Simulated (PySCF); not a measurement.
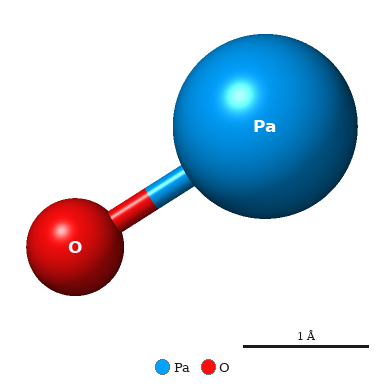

A diatomic species, drawn at its HF/ANO-RCC-VDZP (ROHF) bond length. State: neutral, doublet. Singly occupied orbitals: φ↑. Program: PySCF 2.14.0; spin-free X2C-1e, Gaussian nucleus.

Give the equilibrium distance, the harmonic wavenumber and the dissociation energy to ground-configuration atoms with HF/ANO-RCC-VDZP (ROHF); MP2/ANO-RCC-VDZP (ROHF); PBE/ANO-RCC-VDZP (UKS); PBE0/ANO-RCC-VDZP (UKS); SCS-MP2/ANO-RCC-VDZP (ROHF); TPSS/ANO-RCC-VDZP (UKS); r2SCAN/ANO-RCC-VDZP (UKS).

The species is PaO.

```tsv
level	r_e (Å)	ω_e (cm⁻¹)	D_e (eV)
HF/ANO-RCC-VDZP (ROHF)	1.812	953	6.15
MP2/ANO-RCC-VDZP (ROHF)	1.836	905	9.88
PBE/ANO-RCC-VDZP (UKS)	1.824	887	9.46
PBE0/ANO-RCC-VDZP (UKS)	1.806	932	8.77
SCS-MP2/ANO-RCC-VDZP (ROHF)	1.837	903	9.57
TPSS/ANO-RCC-VDZP (UKS)	1.829	877	8.95
r2SCAN/ANO-RCC-VDZP (UKS)	1.825	892	8.80
```

The determinant isn't a pure spin state (⟨S²⟩ up to 1.37).
